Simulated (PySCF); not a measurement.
## Run report: CH2B2, single-point calculation

The run: single-point calculation of CH2B2, SMILES B=C=B. Method and program: RKS B3LYP-D4/def2-TZVPP, density fitting (PySCF 2.14.0).

The geometry is a minimum found at another level. The geometry comes from this level: PBE0-D4/def2-TZVP.

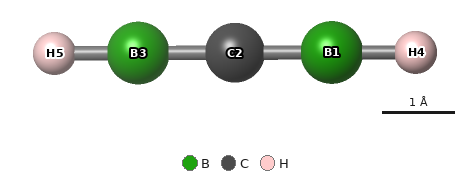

*The input geometry (ball-and-stick view, seen on its broad side; atoms are numbered from 1 in the order of the input).*

Input file:
```python
import json, numpy as np
from pyscf import gto, scf, dft, mp, cc
EV, BOHR = 27.211386245988, 0.529177210903
mol = gto.M(atom="""
B -0.491997 1.084646 -0.646276
C 0.000003 0.000888 0.001504
B 0.492684 -1.083526 0.647663
H -0.919309 2.022070 -1.208141
H 0.918162 -2.023886 1.205977
""", basis="def2-tzvpp", charge=0, spin=0, max_memory=4335, verbose=0)
def mean_field(mol, dm=None):
    mf = dft.RKS(mol, xc="b3lypg").density_fit()
    mf.conv_tol = 1e-9; mf.grids.level = 4
    mf.kernel(dm0=dm)
    if not mf.converged: mf = mf.newton().run(mf.mo_coeff, mf.mo_occ)
    assert mf.converged
    return mf
def d4(mol):
    from pyscf.dispersion.dftd4 import DFTD4Dispersion
    real = gto.M(atom=[(mol.atom_pure_symbol(i), mol.atom_coord(i)) for i in range(5)], unit='B', charge=mol.charge, spin=None, basis='def2-svp', verbose=0)
    r = DFTD4Dispersion(real, xc="b3lyp", atm=True).get_dispersion(grad=True); return r["energy"], r["gradient"]
def energy_and_gradient(mol, dm=None):
    mf = mean_field(mol, dm); e, g = d4(mol)
    return mf, (mf.e_tot + e) * EV, (mf.nuc_grad_method().kernel()[:5] + g) * EV / BOHR
out = {}
mf = mean_field(mol); e = d4(mol)[0]
out.update(energy=(mf.e_tot + e) * EV, converged=True, dispersion=e * EV)
out['s2'] = mf.spin_square()[0]; out['nelec'] = mol.nelec
print(f"Total energy {out['energy']:.6f} eV, <S^2> {out['s2']:.4f}")
json.dump(out, open("out.json", "w"), default=float)
```

Hardware: 2 threads of Oxide Virtual Turin-like, 27 GiB of memory available, shared host.

Run as:
```bash
OMP_NUM_THREADS=2 python run.py
```

Log:
```
Total energy -2420.754923 eV, <S^2> 0.0000
```

Key numbers:

- outcome: converged
- total energy: −2420.7549 eV
- dispersion energy: −0.1141 eV
- wall time: 6.6 s (CPU time 11 s)
- peak memory: 0.45 GiB
